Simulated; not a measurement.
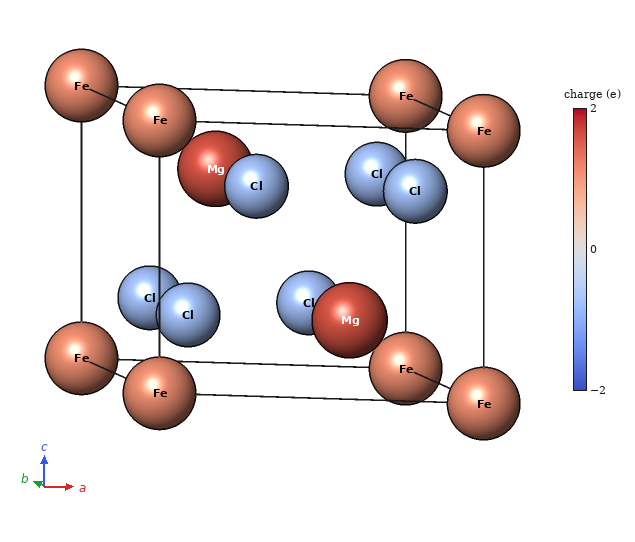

The crystal in a spheres-only representation, seen slightly off an axis. Thin lines show the simulation cell, with boundary atoms drawn in all their periodic places. The atoms of this Mg2FeCl6 cell are coloured by their Bader charge.

Setup: unnamed code, DFT, PAW plane waves, PBE; a kinetic-energy cutoff of 420 eV, the zone sampled with 6×6×6 points, Fermi-Dirac smearing of 0.1 eV, no spin polarisation (a spin-restricted run, not always the ground state).

> Give the charges by element.

Most positive: Mg; most negative: Cl. Charges: about Mg +1.6 e; Fe +1.1 e; Cl -0.7 e.

The picture shows a generated cell, made by putting these elements into a known structure type (the compound may or may not exist in this form); the geometry isn't optimised. It was run through an electronic-structure code as a DFT input.

At this level of theory the cell isn't at rest (stretched, at -7 GPa and force components up to 0.9 eV/Å), so its distances can differ from those at equilibrium, the more so the softer the solid.

Timing: the run behind this (9 atoms in its input) took 51 s on one thread (processor not recorded). The program was a development build.
